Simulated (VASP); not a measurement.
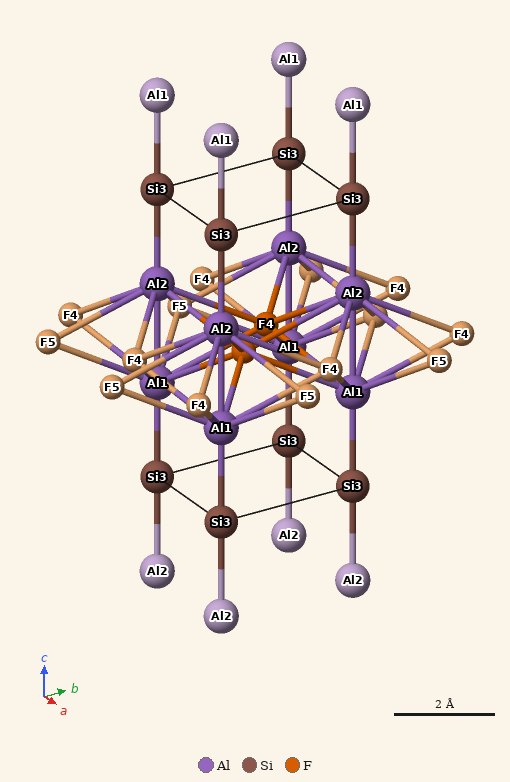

**Figure 1.** The starting structure (ball-and-stick view of the cell of the calculation, seen slightly off an axis; neighbours outside the cell are drawn fainter; atoms are numbered from 1 in the order of the input).

## Al₂SiF₂: geometry relaxation (part 1 of 4)

- system: Al₂SiF₂ (5 atoms in the cell)
- method: Kohn-Sham DFT of a periodic cell, PBE, VASP PAW PBE potentials, recommended, no spin polarisation (VASP 6.6.1)

The structure was built on a prototype by a generator; it need not be a known phase.

## OSZICAR
```
N       E                     dE             d eps       ncg     rms          rms(c)
DAV:   1     0.126279025825E+03    0.12628E+03   -0.11302E+04   256   0.128E+03
DAV:   2    -0.816339746560E+01   -0.13444E+03   -0.13236E+03   336   0.242E+02
DAV:   3    -0.167870922950E+02   -0.86237E+01   -0.86088E+01   304   0.720E+01
DAV:   4    -0.168873218796E+02   -0.10023E+00   -0.99937E-01   344   0.802E+00
DAV:   5    -0.168886073101E+02   -0.12854E-02   -0.12854E-02   328   0.885E-01    0.925E+00
RMM:   6    -0.152871744511E+02    0.16014E+01   -0.66565E+00   258   0.179E+01    0.450E+00
RMM:   7    -0.149940105013E+02    0.29316E+00   -0.70482E-01   256   0.511E+00    0.245E+00
RMM:   8    -0.149680275838E+02    0.25983E-01   -0.48748E-01   263   0.360E+00    0.980E-01
RMM:   9    -0.149575522139E+02    0.10475E-01   -0.59398E-02   259   0.154E+00    0.553E-01
RMM:  10    -0.149632985103E+02   -0.57463E-02   -0.16728E-02   260   0.789E-01    0.355E-01
RMM:  11    -0.149580094310E+02    0.52891E-02   -0.36186E-03   256   0.408E-01    0.207E-01
RMM:  12    -0.149561300417E+02    0.18794E-02   -0.68103E-03   269   0.335E-01    0.646E-02
RMM:  13    -0.149560169151E+02    0.11313E-03   -0.35406E-04   200   0.129E-01    0.340E-02
RMM:  14    -0.149560091967E+02    0.77184E-05   -0.74264E-05   153   0.604E-02
   1 F= -.14956009E+02 E0= -.14941209E+02  d E =-.149560E+02
       N       E                     dE             d eps       ncg     rms          rms(c)
DAV:   1    -0.467945942337E+02   -0.31839E+02   -0.98760E+02   272   0.270E+02    0.321E+01
RMM:   2    -0.212574799452E+02    0.25537E+02   -0.43529E+01   262   0.558E+01    0.165E+01
RMM:   3    -0.294030763622E+02   -0.81456E+01   -0.76464E+01   308   0.467E+01    0.336E+01
RMM:   4    -0.292805515569E+02    0.12252E+00   -0.10001E+01   295   0.121E+01    0.344E+01
RMM:   5    -0.241866988481E+02    0.50939E+01   -0.15690E+00   269   0.651E+00    0.276E+01
RMM:   6    -0.240497795085E+02    0.13692E+00   -0.66259E-01   286   0.298E+00    0.261E+01
RMM:   7    -0.280018766303E+02   -0.39521E+01   -0.16062E+00   279   0.466E+00    0.325E+01
RMM:   8    -0.238614249777E+02    0.41405E+01   -0.26731E+00   341   0.838E+00    0.263E+01
RMM:   9    -0.206338891755E+02    0.32275E+01   -0.87103E+00   390   0.182E+01    0.144E+01
RMM:  10    -0.212814341105E+02   -0.64754E+00   -0.30393E-01   262   0.284E+00    0.160E+01
RMM:  11    -0.203759033792E+02    0.90553E+00   -0.35379E-01   265   0.353E+00    0.127E+01
RMM:  12    -0.204757432630E+02   -0.99840E-01   -0.55020E-02   283   0.117E+00    0.128E+01
RMM:  13    -0.211582615292E+02   -0.68252E+00   -0.32694E-01   337   0.255E+00    0.149E+01
RMM:  14    -0.217092307296E+02   -0.55097E+00   -0.93112E-02   278   0.169E+00    0.160E+01
RMM:  15    -0.209899281153E+02    0.71930E+00   -0.20393E-02   269   0.713E-01    0.142E+01
RMM:  16    -0.200951213070E+02    0.89481E+00   -0.14130E-01   310   0.129E+00    0.122E+01
RMM:  17    -0.182048431518E+02    0.18903E+01   -0.10996E+00   409   0.410E+00    0.738E+00
RMM:  18    -0.178234871082E+02    0.38136E+00   -0.13485E-01   318   0.139E+00    0.696E+00
RMM:  19    -0.177035512694E+02    0.11994E+00   -0.16062E-02   288   0.443E-01    0.677E+00
RMM:  20    -0.174850986097E+02    0.21845E+00   -0.26798E-02   301   0.439E-01    0.656E+00
RMM:  21    -0.170329618461E+02    0.45214E+00   -0.96733E-02   337   0.858E-01    0.496E+00
RMM:  22    -0.171316505458E+02   -0.98689E-01   -0.23714E-02   314   0.887E-01    0.552E+00
RMM:  23    -0.171668159231E+02   -0.35165E-01   -0.26848E-03   244   0.210E-01    0.565E+00
RMM:  24    -0.170317068196E+02    0.13511E+00   -0.92619E-03   309   0.364E-01    0.504E+00
RMM:  25    -0.169375653740E+02    0.94141E-01   -0.91411E-03   313   0.335E-01    0.462E+00
RMM:  26    -0.169035843340E+02    0.33981E-01   -0.13292E-02   339   0.484E-01    0.441E+00
RMM:  27    -0.168368487257E+02    0.66736E-01   -0.13554E-02   339   0.425E-01    0.412E+00
RMM:  28    -0.164937082912E+02    0.34314E+00   -0.46373E-01   432   0.277E+00    0.215E+00
RMM:  29    -0.162547416240E+02    0.23897E+00   -0.19743E-01   390   0.120E+00    0.146E+00
RMM:  30    -0.162348896277E+02    0.19852E-01   -0.14901E-02   309   0.405E-01    0.133E+00
RMM:  31    -0.161881507079E+02    0.46739E-01   -0.22165E-02   324   0.434E-01    0.125E+00
RMM:  32    -0.160919457188E+02    0.96205E-01   -0.95692E-02   354   0.685E-01    0.676E-01
RMM:  33    -0.160883412749E+02    0.36044E-02   -0.10879E-01   374   0.787E-01    0.535E-01
RMM:  34    -0.160883597400E+02   -0.18465E-04   -0.37452E-03   238   0.211E-01    0.541E-01
RMM:  35    -0.160882233823E+02    0.13636E-03   -0.57299E-04   196   0.656E-02    0.543E-01
RMM:  36    -0.160815182531E+02    0.67051E-02   -0.17744E-03   236   0.887E-02    0.419E-01
RMM:  37    -0.160789900467E+02    0.25282E-02   -0.16743E-03   239   0.969E-02    0.341E-01
RMM:  38    -0.160776624794E+02    0.13276E-02   -0.16336E-02   358   0.344E-01    0.248E-01
RMM:  39    -0.160769527163E+02    0.70976E-03   -0.12721E-03   270   0.151E-01    0.215E-01
RMM:  40    -0.160758378194E+02    0.11149E-02   -0.30578E-03   329   0.245E-01    0.191E-01
RMM:  41    -0.160758763625E+02   -0.38543E-04   -0.39664E-04   198   0.831E-02
   2 F= -.16075876E+02 E0= -.16037670E+02  d E =-.111987E+01
       N       E                     dE             d eps       ncg     rms          rms(c)
DAV:   1    -0.278135917997E+02   -0.11738E+02   -0.28730E+02   256   0.149E+02    0.322E+01
RMM:   2    -0.284060346767E+02   -0.59244E+00   -0.12065E+02   275   0.731E+01    0.151E+01
RMM:   3    -0.208094577457E+02    0.75966E+01   -0.80218E+00   260   0.196E+01    0.859E+00
RMM:   4    -0.191253690164E+02    0.16841E+01   -0.21636E+01   291   0.296E+01    0.797E+00
RMM:   5    -0.182977036571E+02    0.82767E+00   -0.35005E+00   258   0.140E+01    0.145E+00
RMM:   6    -0.182208858425E+02    0.76818E-01   -0.25549E-01   269   0.318E+00    0.127E+00
RMM:   7    -0.182697829096E+02   -0.48897E-01   -0.45302E-01   266   0.513E+00    0.176E+00
RMM:   8    -0.182052387392E+02    0.64544E-01   -0.10774E-01   269   0.232E+00    0.384E-01
RMM:   9    -0.182063253708E+02   -0.10866E-02   -0.11711E-02   263   0.673E-01    0.476E-01
RMM:  10    -0.182032946365E+02    0.30307E-02   -0.14704E-02   270   0.736E-01    0.589E-02
RMM:  11    -0.182037347464E+02   -0.44011E-03   -0.13737E-03   237   0.223E-01    0.127E-01
RMM:  12    -0.182035101579E+02    0.22459E-03   -0.11972E-03   242   0.174E-01    0.133E-02
RMM:  13    -0.182035325478E+02   -0.22390E-04   -0.23185E-04   164   0.815E-02
   3 F= -.18203533E+02 E0= -.18172548E+02  d E =-.324752E+01
       N       E                     dE             d eps       ncg     rms          rms(c)
DAV:   1    -0.182614868176E+02   -0.57977E-01   -0.77167E-01   272   0.790E+00    0.161E+00
RMM:   2    -0.182869451459E+02   -0.25458E-01   -0.24518E-01   262   0.318E+00    0.124E+00
RMM:   3    -0.182251503339E+02    0.61795E-01   -0.34784E-02   256   0.121E+00    0.358E-01
RMM:   4    -0.182297890928E+02   -0.46388E-02   -0.31781E-02   268   0.817E-01    0.546E-01
RMM:   5    -0.182228453199E+02    0.69438E-02   -0.53971E-03   256   0.419E-01    0.766E-02
RMM:   6    -0.182230058653E+02   -0.16055E-03   -0.40462E-04   191   0.135E-01    0.820E-02
RMM:   7    -0.182228488861E+02    0.15698E-03   -0.32267E-04   183   0.781E-02    0.132E-02
RMM:   8    -0.182228498589E+02   -0.97287E-06   -0.27707E-05   124   0.305E-02
   4 F= -.18222850E+02 E0= -.18191735E+02  d E =-.326684E+01
       N       E                     dE             d eps       ncg     rms          rms(c)
DAV:   1    -0.182515365723E+02   -0.28688E-01   -0.45863E-01   256   0.624E+00    0.125E+00
RMM:   2    -0.182712575878E+02   -0.19721E-01   -0.14154E-01   262   0.244E+00    0.111E+00
RMM:   3    -0.182290386287E+02    0.42219E-01   -0.22948E-02   256   0.957E-01    0.237E-01
RMM:   4    -0.182290710099E+02   -0.32381E-04   -0.89700E-03   261   0.471E-01    0.193E-01
RMM:   5    -0.182286143073E+02    0.45670E-03   -0.10009E-03   248   0.227E-01    0.993E-02
RMM:   6    -0.182284747502E+02    0.13956E-03   -0.39215E-04   191   0.112E-01    0.625E-02
RMM:   7    -0.182283758128E+02    0.98937E-04   -0.63736E-05   139   0.510E-02
   5 F= -.18228376E+02 E0= -.18197228E+02  d E =-.327237E+01
       N       E                     dE             d eps       ncg     rms          rms(c)
DAV:   1    -0.182318259462E+02   -0.33512E-02   -0.73757E-02   288   0.253E+00    0.504E-01
RMM:   2    -0.182359628472E+02   -0.41369E-02   -0.23454E-02   262   0.982E-01    0.538E-01
RMM:   3    -0.182280817698E+02    0.78811E-02   -0.43864E-03   257   0.403E-01    0.913E-02
RMM:   4    -0.182280464777E+02    0.35292E-04   -0.86303E-04   210   0.161E-01
   6 F= -.18228046E+02 E0= -.18196892E+02  d E =-.327204E+01
       N       E                     dE             d eps       ncg     rms          rms(c)
DAV:   1    -0.182694122063E+02   -0.41330E-01   -0.63386E-01   272   0.592E+00    0.123E+00
RMM:   2    -0.183011660525E+02   -0.31754E-01   -0.15513E-01   267   0.235E+00    0.133E+00
RMM:   3    -0.182415085232E+02    0.59658E-01   -0.31437E-02   256   0.107E+00    0.212E-01
RMM:   4    -0.182418143681E+02   -0.30584E-03   -0.11429E-02   268   0.536E-01    0.212E-01
RMM:   5    -0.182410801568E+02    0.73421E-03   -0.96704E-04   257   0.244E-01    0.509E-02
RMM:   6    -0.182410713895E+02    0.87672E-05   -0.27950E-04   174   0.130E-01
   7 F= -.18241071E+02 E0= -.18210231E+02  d E =-.130249E-01
       N       E                     dE             d eps       ncg     rms          rms(c)
DAV:   1    -0.182417240743E+02   -0.64392E-03   -0.51943E-03   280   0.622E-01    0.158E-01
RMM:   2    -0.182426333543E+02   -0.90928E-03   -0.28944E-03   256   0.308E-01    0.230E-01
RMM:   3    -0.182412618000E+02    0.13716E-02   -0.65317E-04   223   0.154E-01    0.197E-02
RMM:   4    -0.182412753477E+02   -0.13548E-04   -0.12874E-04   158   0.592E-02
   8 F= -.18241275E+02 E0= -.18210264E+02  d E =-.132289E-01
```

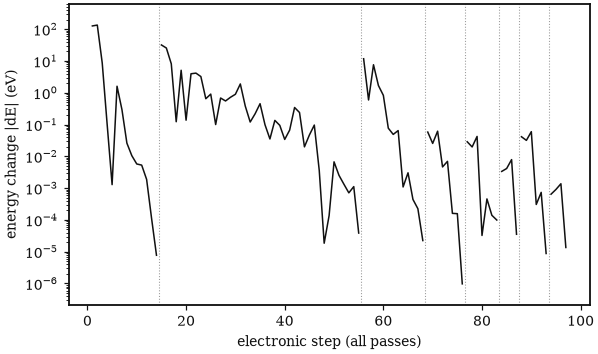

**Figure 2.** Convergence of the self-consistent field: energy change |dE| against the electronic step. Each stretch between dotted lines is the SCF of one geometry step of a relaxation. The 8 ionic steps take 4 to 41 electronic steps each. The density is held fixed in the first few steps, and dE rises again when its update begins.

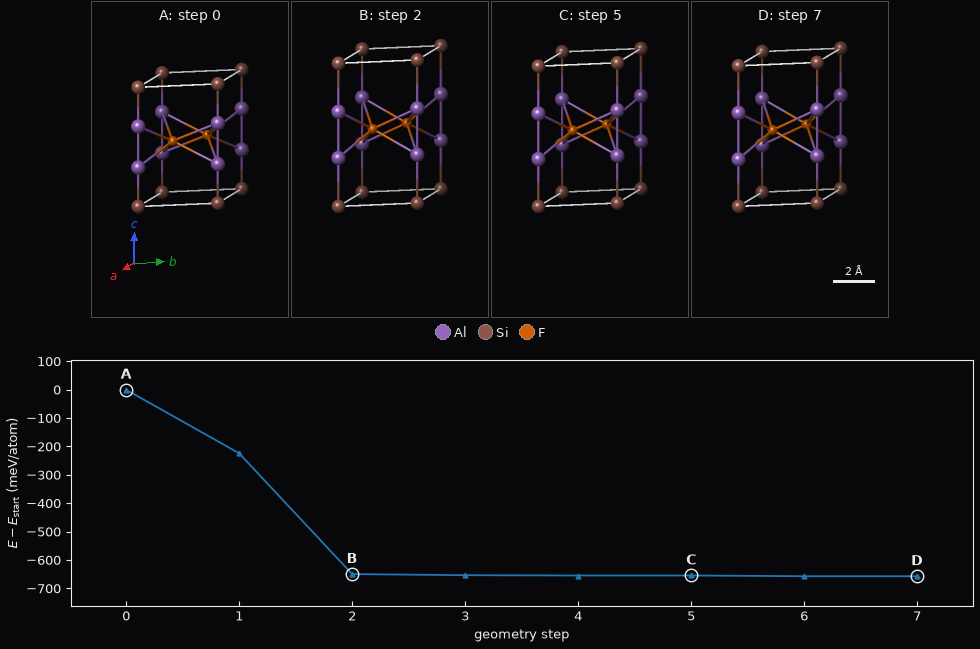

**Figure 3.** Frames of the relaxation (ball-and-stick view of the cell of the calculation, seen slightly off an axis) above the curves, on which the letters mark them (steps are counted from 0).

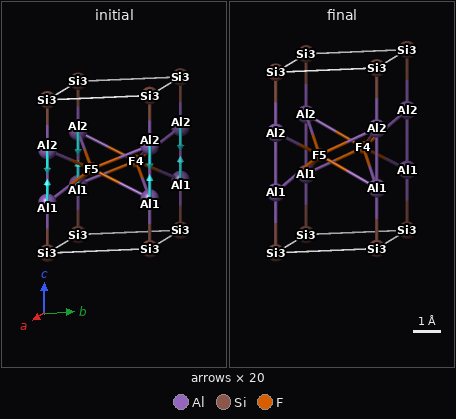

**Figure 4.** Before (left) and after (right) the relaxation, at one scale (ball-and-stick view of the cell of the calculation, seen slightly off an axis). The teal arrows give the displacements (without the part carried along by the change of the cell), magnified 20 times. After 7 geometry steps the energy has fallen by 657 meV per atom. The largest force component goes from 2.1 to 0.068 eV/Å. The largest moves relative to the cell, 0.047 Å, are those of Al1 and Al2. F and Si stay in place. The drawn cell changes as follows: a = b 4.014 → 3.963 Å (−1.3 %), c 5.956 → 7.021 Å (+17.9 %); the volume changes by +14.9 %. Among the contacts that change: Al1–Si3 1.953 → 2.350 Å, Al1–Al2 2.050 → 2.321 Å, Al1–F4 2.534 → 2.565 Å. Among the angles that change: Al1–F4–Al2 47.7° → 53.8°, Al1–F4–Al1 104.8° → 101.1°. The space group stays P6/mmm (No. 191). (Atoms are counted from 1 in the order of the input.)

## Parts of OUTCAR
```
PREC = Normal
   ENCUT = 520
   EDIFF = 1E-4
   ISMEAR = 0
   LREAL = False
   LASPH = True
   NELM = 60
   ISIF = 3
   GGA = PE
   IBRION = 2
   NSW = 24
   EDIFFG = -0.08

 ion  position               nearest neighbor table
   1  0.000  0.000  0.328-   3 1.95   2 2.05   4 2.53   5 2.53   4 2.53   5 2.53   5 2.53   4 2.53

   2  0.000  0.000  0.672-   3 1.95   1 2.05   4 2.53   5 2.53   4 2.53   5 2.53   5 2.53   4 2.53

   3  0.000  0.000  0.000-   1 1.95   2 1.95
   4  0.333  0.667  0.500-   1 2.53   2 2.53   1 2.53   2 2.53   1 2.53   2 2.53
   5  0.667  0.333  0.500-   1 2.53   2 2.53   1 2.53   2 2.53   1 2.53   2 2.53

  LATTYP: Found a hexagonal cell.
 ALAT       =     4.0136263200
 C/A-ratio  =     1.4838666147

  Lattice vectors:

 A1 = (   4.0136263200,   0.0000000000,   0.0000000000)
 A2 = (  -2.0068131600,   3.4759023500,   0.0000000000)
 A3 = (   0.0000000000,   0.0000000000,   5.9556861000)

Analysis of symmetry for initial positions (statically):
=====================================================================
 Subroutine PRICEL returns:
 Original cell was already a primitive cell.

 Routine SETGRP: Setting up the symmetry group for a
 hexagonal supercell.

 Subroutine GETGRP returns: Found 24 space group operations
 (whereof 24 operations were pure point group operations)
 out of a pool of 24 trial point group operations.

The static configuration has the point symmetry D_6h.

Analysis of symmetry for dynamics (positions and initial velocities):
=====================================================================
 Subroutine PRICEL returns:
 Original cell was already a primitive cell.

 Routine SETGRP: Setting up the symmetry group for a
 hexagonal supercell.

 Subroutine GETGRP returns: Found 24 space group operations
 (whereof 24 operations were pure point group operations)
 out of a pool of 24 trial point group operations.

The dynamic configuration has the point symmetry D_6h.

 Subroutine INISYM returns: Found 24 space group operations
 (whereof 24 operations are pure point group operations),
 and found     1 'primitive' translations

----------------------------------------------------------------------------------------

                                     Primitive cell

  volume of cell :      83.0876

  direct lattice vectors                    reciprocal lattice vectors
     4.013626320  0.000000000  0.000000000     0.249151246  0.143847539  0.000000000
    -2.006813160  3.475902350  0.000000000     0.000000000  0.287695079  0.000000000
     0.000000000  0.000000000  5.955686100     0.000000000  0.000000000  0.167906767

  length of vectors
     4.013626320  4.013626316  5.955686100     0.287695078  0.287695079  0.167906767

  position of ions in fractional coordinates (direct lattice)
     0.000000000  0.000000000  0.327923720
     0.000000000  0.000000000  0.672076280
     0.000000000  0.000000000  0.000000000
     0.333333330  0.666666670  0.500000000
     0.666666670  0.333333330  0.500000000

  ion indices of the primitive-cell ions
   primitive index   ion index
                 1           1
                 2           2
                 3           3
                 4           4
                 5           5

----------------------------------------------------------------------------------------

 KPOINTS: regular mesh

Automatic generation of k-mesh.
 Grid dimensions read from file:
 generate k-points for:    4    4    3

 Generating k-lattice:

  Cartesian coordinates                     Fractional coordinates (reciprocal lattice)
     0.062287812  0.035961885  0.000000000     0.250000000  0.000000000  0.000000000
     0.000000000  0.071923770  0.000000000     0.000000000  0.250000000  0.000000000
     0.000000000  0.000000000  0.055968922     0.000000000  0.000000000  0.333333333

  Length of vectors
     0.071923770  0.071923770  0.055968922

  Shift w.r.t. Gamma in fractional coordinates (k-lattice)
     0.000000000  0.000000000  0.000000000

 Subroutine IBZKPT returns following result:
 ===========================================

 Found      8 irreducible k-points:

 Following reciprocal coordinates:
            Coordinates               Weight
  0.000000  0.000000  0.000000      1.000000
  0.250000  0.000000  0.000000      6.000000
  0.500000  0.000000  0.000000      3.000000
  0.250000  0.250000  0.000000      6.000000
  0.000000  0.000000  0.333333      2.000000
  0.250000  0.000000  0.333333     12.000000
  0.500000  0.000000  0.333333      6.000000
  0.250000  0.250000  0.333333     12.000000
```

The PBE cell relaxation behind this (5 atoms in its input) took 16 s on 2 MPI ranks of Intel Xeon 6975P-C (Granite Rapids). Launch command: `mpirun -np 2 vasp_std > vasp.out`. The host was shared, so the time is rough.
